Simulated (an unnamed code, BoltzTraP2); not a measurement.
# Band extrema and thermoelectric coefficients of Mg3SbP (invented, antiperovskite type), part 2 of 3

How do electrons and holes move in Mg3SbP (invented, antiperovskite type)? Find the band edges, their curvature and the transport coefficients against doping.

unnamed code; DFT PBE, scalar-relativistic, plane waves, PAW.

So far, gap on the ground-state mesh (eV): step 2 (a first look on a coarse mesh) 0.0209; step 3 (relaxing cell and atoms, k-mesh 8×8×8) 0.0695; step 4 (relaxing cell and atoms, k-mesh 8×8×8, smearing width 0.01 eV) 0.0680. The relaxed cell has a = 4.883 Å (conventional setting).

## (5) Tighter thresholds

The runs that follow take small differences, which need a base closer to rest than an ordinary relaxation gives.

Input file input.yaml:

```yaml
crystal:
  lattice:
    - [4.8825498852, 0.0, 0.0]
    - [0.0, 4.8825498852, 0.0]
    - [0.0, 0.0, 4.8825498852]
  atoms:
    - { symbol: Sb, position: [0.0, 0.0, 0.0] }
    - { symbol: P, position: [0.5, 0.5, 0.5] }
    - { symbol: Mg, position: [0.5, 0.5, 0.0] }
    - { symbol: Mg, position: [0.5, 0.0, 0.5] }
    - { symbol: Mg, position: [0.0, 0.5, 0.5] }
kpoints:
  mp_grid: { grid: [8, 8, 8] }
hamiltonian:
  xc: pbe
scf:
  occupations: { method: gaussian, width: 0.01 }
output:
  forces: true
  stress: true
  eigenvalues: true
  write_density: true
  write_potential: true
  elf: true
  volumetric_format: npy
relax:
  adjacent_minimum: "off"
  f_tol: 0.001
  max_steps: 60
  cell: { stress_tol: 0.01 }
```

Run with:

```bash
dft run input.yaml --threads 4 --pin off --max-ram 9216MiB --backend cpu --events-out ev --progress --plain --runs-dir out
```

Numbers of over 12 decimals in the logs are rounded to 6 here.

What it wrote:

```text
[...]
Crystal: 5 atoms, lattice volume = 116.397 Å³
Basis set: ecut = 420 eV, 2301 PW (Γ), exchange–correlation on 72×72×72 points (8 copies of the dense FFT grid, shifted against one another)
Bands: 30, of which v1, the nominal top of the filled ones, is band 25 counted from 1 (24 counted from 0)
Symmetry: 48 space group operations
[...]
k-points: 35 of 512
[...]
SCF iter   1: F=—  HF=-13013.382365 eV  |F-HF|=—  |Δ(HF+E_count)|=         —  Δρ=2.79e-3  dr2=4.00e-2  ethr=1.77e-3  ⟨swp⟩=8.1  Hψ=5391  notcnv=0
[...]
SCF iter   6: F=-13013.369977 eV  HF=-13013.369977 eV  |F-HF|=2.10e-8  |Δ(HF+E_count)|=   4.27e-7  Δρ=8.44e-6  dr2=7.42e-8  ethr=2.00e-10  ⟨swp⟩=13.3  Hψ=8481  notcnv=0
SCF 1 converged in 6 iterations: F = -13013.369977 eV  dr2 = 7.42e-8
[...]
relax step   1: F+E_penalty+E_count = -13013.36997722 eV  Δ(F+E_penalty+E_count) = +0.000e0 eV  max|allowed force component| = 3.470e-29 eV/Å  Δτ_max = 0.0000 Å  P = -0.006 GPa  Ω = 116.397 Å³  (6 SCF iters, dr2 threshold 1.00e-7 eV, accepted)
[...]
SCF iter   6: F=-13013.369977 eV  HF=-13013.369977 eV  |F-HF|=3.64e-12  |Δ(HF+E_count)|=  4.37e-11  Δρ=2.77e-8  dr2=6.62e-13  ethr=1.00e-12  ⟨swp⟩=5.9  Hψ=5282  notcnv=0
SCF 2 converged in 6 iterations: F = -13013.369977 eV  dr2 = 6.62e-13
[...]
relax step   2: F+E_penalty+E_count = -13013.36997723 eV  Δ(F+E_penalty+E_count) = -9.419e-9 eV  max|allowed force component| = 4.557e-29 eV/Å  Δτ_max = 0.0000 Å  P = -0.006 GPa  Ω = 116.397 Å³  stress off target by 5.88e-3 GPa  SCF on the basis re-selected at this cell (its energy is not comparable with the rows above)  (6 SCF iters)
[...]
SCF converged after 6 iterations
Free energy (F): -13013.369977 eV
[...]
Internal energy: -13013.369977 eV  (E = F + TS)
E sigma→0 (E₀):  -13013.369977 eV
Fermi energy:    6.983747 eV
[...]
--- Stress (GPa, compression-positive) ---
       -0.005885      -0.000000       0.000000
        0.000000      -0.005885       0.000000
        0.000000       0.000000      -0.005885
  P = ⅓ Tr σ = -0.0059 GPa (-0.059 kbar)
--- Band table (eV; the first three rows and the last of 35) ---
  k-point 0: bands = [... 21 lower, 3.1758, 6.9495, 6.9495, 6.9495, 7.0174, 7.0174, 7.7725, 11.1685, ... 1 higher]
  k-point 1: bands = [... 21 lower, 3.2255, 6.0684, 6.8175, 6.8175, 7.1110, 7.5294, 8.6154, 10.9306, ... 1 higher]
  k-point 2: bands = [... 21 lower, 3.3584, 5.0839, 6.4872, 6.4872, 7.3885, 8.5360, 9.7782, 10.4385, ... 1 higher]
  k-point 34: bands = [... 21 lower, 2.4369, 4.1301, 4.1301, 4.1301, 10.8221, 10.8221, 10.8221, 12.4985, ... 1 higher]
--- Relaxed structure (1 steps of the walk, 1 accepted, 1 SCFs on fresh bases) ---
[...]
cell:  # Å, volume = 116.3965 Å³
    - [4.8825498852, 0.0, 0.0]
    - [0.0, 4.8825498852, 0.0]
    - [0.0, 0.0, 4.8825498852]
  atoms:
    - { symbol: Sb, position: [0.0, 0.0, 0.0] }
    - { symbol: P, position: [0.5, 0.5, 0.5] }
    - { symbol: Mg, position: [0.5, 0.5, 0.0] }
    - { symbol: Mg, position: [0.5, 0.0, 0.5] }
    - { symbol: Mg, position: [0.0, 0.5, 0.5] }
```

Wall time 2.5 s (4 threads of Intel Xeon 6975P-C (Granite Rapids), shared host); peak memory 0.52 GiB.

Little changed from the start: no atom moved by 0.005 Å and no cell edge by 0.1 %.

Numbers from this step:

```
pressure : -0.005885 GPa
```

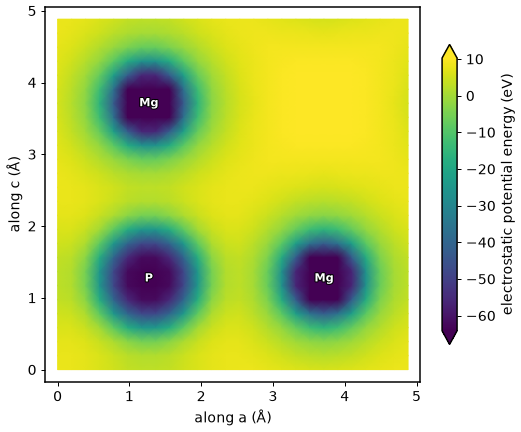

Electrostatic potential energy in the ac plane at fractional y = 0.500, with atoms of P and Mg within 0.2 Å of it. With pseudopotentials it is smooth inside the atoms' cores, unlike the true potential. The map starts off the cell's origin, so that atoms lie inside it.

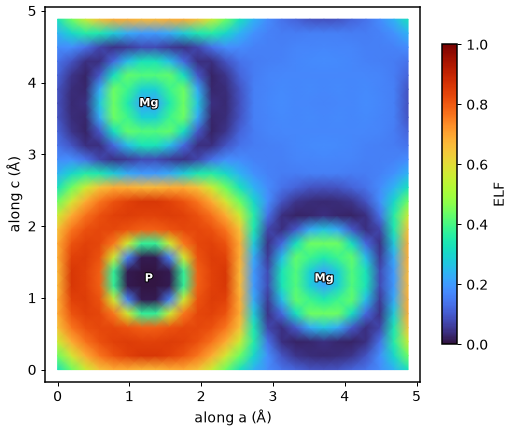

ELF in the ac plane at fractional y = 0.500, with atoms of P and Mg within 0.2 Å of it. It is the smooth field of the valence electrons, not physical close to the nuclei. The map starts off the cell's origin, so that atoms lie inside it.

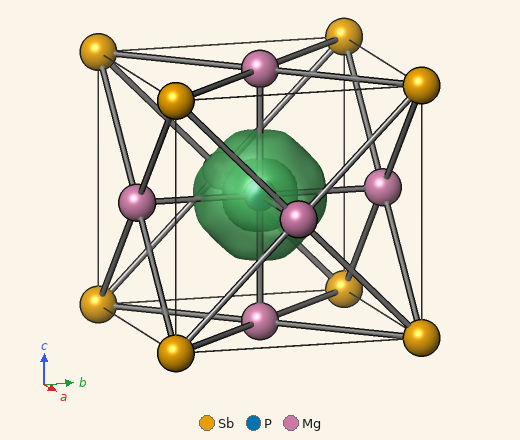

Surface of ELF = 0.78.

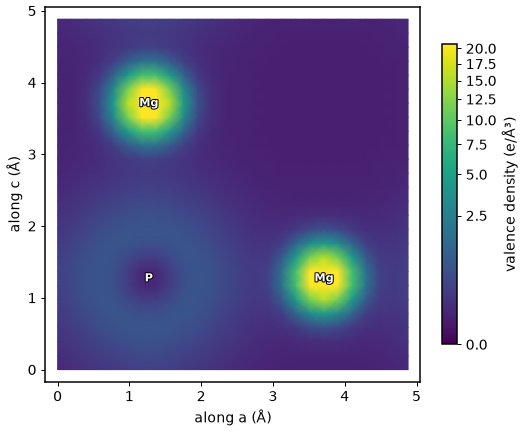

Valence density in the ac plane at fractional y = 0.500, with atoms of P and Mg within 0.2 Å of it. It is the smooth field of the valence electrons, not physical close to the nuclei. The map starts off the cell's origin, so that atoms lie inside it. The colour scale is stretched toward low values.

## (6) Band mesh and path

Transport needs the bands over the whole zone. They are solved at fixed density on 10×10×10 points, with empty bands.

input.yaml, the sections that differ from step 5:

```yaml
kpoints:
  mp_grid: { grid: [8, 8, 8] }
  band_path:
    path:
      - [[0.0, 0.0, 0.0], [0.0, 0.5, 0.0], [0.5, 0.5, 0.0], [0.0, 0.0, 0.0], [0.5, 0.5, 0.5], [0.0, 0.5, 0.0]]
      - [[0.5, 0.5, 0.5], [0.5, 0.5, 0.0]]
    npoints: 8
scf:
  occupations: { method: gaussian, width: 0.01 }
  n_extra_bands: 11
output:
  eigenvalues: true
  boltztrap: { nscf_kmesh: [10, 10, 10] }
checkpoint:
  read: start.run
  write: ck
  compress: false
  write_wavefunctions: false
  write_every: 100000
# crystal, hamiltonian: as in step 5
# relax: removed
```

What it wrote:

```text
Warning: checkpoint.read: basis.xc_grid differs: saved 2, current 1 (points along each axis for each point of the dense box; where the key is left out runs that use forces, runs that use the stress, dielectric runs by a finite field, finite-displacement phonons, runs of phonons.displacement_patterns under a GGA or a meta-GGA, phonons by method: dfpt, dielectric runs by the response, runs on support functions, runs on [...]
[...]
Crystal: 5 atoms, lattice volume = 116.397 Å³
Basis set: ecut = 420 eV, 2301 PW (Γ)
Bands: 36, of which v1, the nominal top of the filled ones, is band 25 counted from 1 (24 counted from 0)
Symmetry: 48 space group operations
[...]
k-points: 35 of 512
[...]
SCF iter   1: F=—  HF=-13013.369842 eV  |F-HF|=—  |Δ(HF+E_count)|=         —  Δρ=2.20e-6  dr2=1.75e-9  ethr=1.10e-6  ⟨swp⟩=4.2  Hψ=10076  notcnv=0  defer=1
eigensolver tolerance schedule: the retry pair's looser diagonalisation over-reported the residual by 314578.64 of it (diagonalisation noise at an unbounded share of the residual, at the tolerance the schedule requests for it); recorded, not acted on — ethr = c·dr2/N_el stays at c = 1.0e-1
[...]
SCF iter   2: F=—  HF=-13013.369844 eV  |F-HF|=—  |Δ(HF+E_count)|=   2.52e-6  Δρ=1.43e-6  dr2=1.33e-9  ethr=3.49e-12  ⟨swp⟩=7.8  Hψ=5743  notcnv=0
SCF iter   3: F=-13013.369844 eV  HF=-13013.369844 eV  |F-HF|=3.31e-10  |Δ(HF+E_count)|=  6.00e-10  Δρ=8.26e-7  dr2=4.10e-10  ethr=2.67e-12  ⟨swp⟩=1.0  Hψ=3110  notcnv=0
SCF 1 converged in 3 iterations: F = -13013.369844 eV  dr2 = 4.10e-10
[...]
NSCF: frozen V_eff on 50 k-points
[...]
SCF converged after 3 iterations
Free energy (F): -13013.369844 eV
[...]
Internal energy: -13013.369844 eV  (E = F + TS)
E sigma→0 (E₀):  -13013.369844 eV
Fermi energy:    6.983731 eV
[...]
--- Band table (eV; the first three rows and the last of 35) ---
  k-point 0: bands = [... 21 lower, 3.1758, 6.9495, 6.9495, 6.9495, 7.0174, 7.0174, 7.7726, 11.1685, ... 7 higher]
  k-point 1: bands = [... 21 lower, 3.2255, 6.0684, 6.8175, 6.8175, 7.1110, 7.5294, 8.6154, 10.9306, ... 7 higher]
  k-point 2: bands = [... 21 lower, 3.3583, 5.0839, 6.4872, 6.4872, 7.3885, 8.5360, 9.7781, 10.4385, ... 7 higher]
  k-point 34: bands = [... 21 lower, 2.4369, 4.1302, 4.1302, 4.1302, 10.8221, 10.8221, 10.8221, 12.4985, ... 7 higher]
```

Elapsed: 3 s, on 4 threads; peak memory 0.49 GiB.

Numbers from this step:

* free energy: -13013.3698 eV
* gap on the ground-state mesh: 0.06794 eV
* direct gap on the ground-state mesh: 0.06794 eV

The electronic bands at the labelled points (eV, zero at the Fermi level of the run; v1 is the highest filled band, c1 the lowest empty one):

| point | v4 | v3 | v2 | v1 | c1 | c2 | c3 | c4 |
| --- | --- | --- | --- | --- | --- | --- | --- | --- |
| Γ | -3.81 | -0.03 | -0.03 | -0.03 | 0.03 | 0.03 | 0.79 | 4.18 |
| X | -3.39 | -3.02 | -1.00 | -1.00 | 1.25 | 1.91 | 3.35 | 4.52 |
| M | -3.21 | -0.79 | -0.79 | -0.32 | 0.43 | 0.94 | 1.99 | 1.99 |
| Γ | -3.81 | -0.03 | -0.03 | -0.03 | 0.03 | 0.03 | 0.79 | 4.18 |
| R | -4.55 | -2.85 | -2.85 | -2.85 | 3.84 | 3.84 | 3.84 | 5.51 |
| X | -3.39 | -3.02 | -1.00 | -1.00 | 1.25 | 1.91 | 3.35 | 4.52 |
| jump to R | -4.55 | -2.85 | -2.85 | -2.85 | 3.84 | 3.84 | 3.84 | 5.51 |
| M | -3.21 | -0.79 | -0.79 | -0.32 | 0.43 | 0.94 | 1.99 | 1.99 |

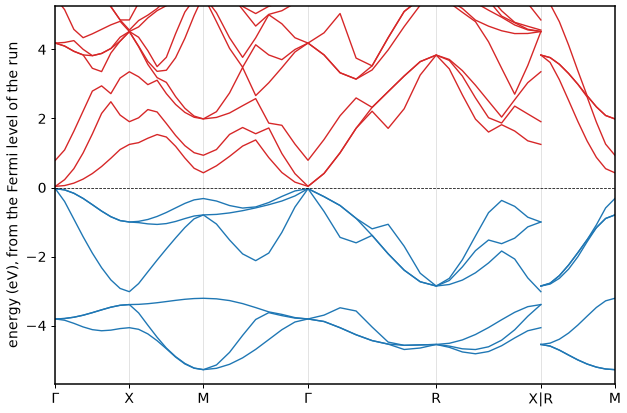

Electronic bands along the path; lines of filled and empty bands in two colours.

On this path the gap is direct, 0.07 eV, with the valence top at Γ and the conduction bottom at Γ.

## (7) Curvature at the band edges

The curvature is taken from levels at small steps around each extremum, in 13 directions and at two step lengths.

input.yaml, the sections that differ from step 6:

```yaml
kpoints:
  mp_grid: { grid: [8, 8, 8] }
output:
  eigenvalues: true
  eigenstates:
    kpoints:
      - [0.0, 0.0, 0.0]
      - [0.006216656, 0.0, 0.0]
      - [0.0, 0.006216656, 0.0]
      - [0.0, 0.0, 0.006216656]
      - [0.004395839, 0.004395839, 0.0]
      - [0.004395839, -0.004395839, 0.0]
      - [0.004395839, 0.0, 0.004395839]
      - [0.004395839, 0.0, -0.004395839]
      [... 204 more points cut here ...]
# crystal, hamiltonian, scf, checkpoint: as in step 6
```

What it wrote:

```text
[...]
Crystal: 5 atoms, lattice volume = 116.397 Å³
Basis set: ecut = 420 eV, 2301 PW (Γ)
Bands: 36, of which v1, the nominal top of the filled ones, is band 25 counted from 1 (24 counted from 0)
Symmetry: 48 space group operations
[...]
k-points: 35 of 512
[...]
SCF iter   3: F=-13013.369844 eV  HF=-13013.369844 eV  |F-HF|=3.31e-10  |Δ(HF+E_count)|=  6.00e-10  Δρ=8.26e-7  dr2=4.10e-10  ethr=2.67e-12  ⟨swp⟩=1.0  Hψ=3110  notcnv=0
SCF 1 converged in 3 iterations: F = -13013.369844 eV  dr2 = 4.10e-10
[...]
SCF converged after 3 iterations
Free energy (F): -13013.369844 eV
[...]
Internal energy: -13013.369844 eV  (E = F + TS)
E sigma→0 (E₀):  -13013.369844 eV
Fermi energy:    6.983731 eV
[...]
--- Band table (eV; the first three rows and the last of 35) ---
  k-point 0: bands = [... 21 lower, 3.1758, 6.9495, 6.9495, 6.9495, 7.0174, 7.0174, 7.7726, 11.1685, ... 7 higher]
  k-point 1: bands = [... 21 lower, 3.2255, 6.0684, 6.8175, 6.8175, 7.1110, 7.5294, 8.6154, 10.9306, ... 7 higher]
  k-point 2: bands = [... 21 lower, 3.3583, 5.0839, 6.4872, 6.4872, 7.3885, 8.5360, 9.7781, 10.4385, ... 7 higher]
  k-point 34: bands = [... 21 lower, 2.4369, 4.1302, 4.1302, 4.1302, 10.8221, 10.8221, 10.8221, 12.4985, ... 7 higher]
```

Run time: 5.2 s. Hardware: 4 threads; peak memory 0.7 GiB; 20 s of CPU time.

This step gave:

| Property | Result |
| --- | --- |
| gap | 0.0679 eV |
| least direct gap at the extrema | 0.0679 eV |

Principal masses from central differences at 0.008 and 0.03 1/Å; none where several bands meet, where no mass tensor could be fitted or where the gap at the point is too small for a parabola. Band extrema:

| band | point | k1 | k2 | k3 | valleys in the zone | degeneracy | E - E_VBM (eV) | direct gap there (eV) | m1 (m_e) | m2 (m_e) | m3 (m_e) | DOS mass of one valley (m_e) | conductivity mass (m_e) | non-parabolicity (1/eV) |
| --- | --- | --- | --- | --- | --- | --- | --- | --- | --- | --- | --- | --- | --- | --- |
| conduction | Γ | 0 | 0 | 0 | 1 | 2 | 0.0679 | 0.0679 | - | - | - | - | - | - |
| conduction | M | 0 | -0.5 | -0.5 | 3 | 1 | 0.4615 | 0.7462 | 0.171 | 0.171 | 0.202 | 0.181 | 0.18 | - |
| valence | Γ | 0 | 0 | 0 | 1 | 3 | 0 | 0.0679 | - | - | - | - | - | - |
| valence | M | 0 | -0.5 | -0.5 | 3 | 1 | -0.2848 | 0.7462 | 0.0716 | 0.601 | 0.601 | 0.296 | 0.174 | 1.7 |

Cartesian directions of the cell. Directional masses, by row:

| band | point | branch from the edge | offset from the edge (eV) | m along 100 (m_e) | m along 010 (m_e) | m along 001 (m_e) | m along 110 (m_e) | m along 101 (m_e) | m along 011 (m_e) | m along 111 (m_e) |
| --- | --- | --- | --- | --- | --- | --- | --- | --- | --- | --- |
| conduction | Γ | 1 | 0 | 1.05 | 1.05 | 1.05 | 0.099 | 0.099 | 0.099 | 0.0509 |
| conduction | M | 1 | 0 | 0.201 | 0.171 | 0.171 | 0.185 | 0.185 | 0.171 | 0.18 |
| valence | Γ | 1 | 0 | 0.719 | 0.719 | 0.719 | 0.721 | 0.721 | 0.721 | 0.0604 |
| valence | M | 1 | 0 | 0.0716 | 0.6 | 0.6 | 0.128 | 0.128 | 0.6 | 0.174 |

Band alignment, in eV, zero at the valence-band maximum:

|  | energy (eV) |
| --- | --- |
| conduction Γ | 0.07 |
| conduction Γ | 0.07 |
| conduction M | 0.46 |
| valence Γ | 0.00 |
| valence Γ | 0.00 |
| valence Γ | 0.00 |
| valence M | -0.28 |

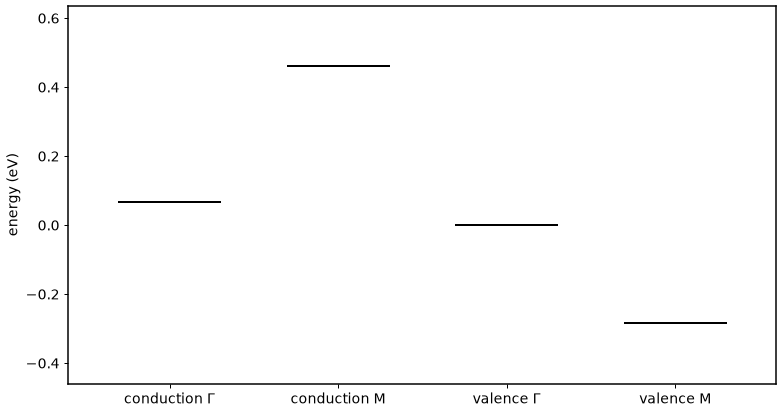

Band alignment.

The refined gap is 0.068 eV, within a few meV of the value on the ground-state mesh. The valence top is threefold here, which spin–orbit coupling would split.

(Part 2 of 3 ends here.)

[Launcher and loader lines and one remark on files are left out of these logs.]

[Logs are printed without paths, hosts, clocks, repeated set-up lines and the standing remarks that a program may print on its own settings, such as how far it seeks lower states.]

[Hosts, paths, dates, database ids (printed as entryN), source tags and the programs' standing remarks are cut or masked in the printed files.]
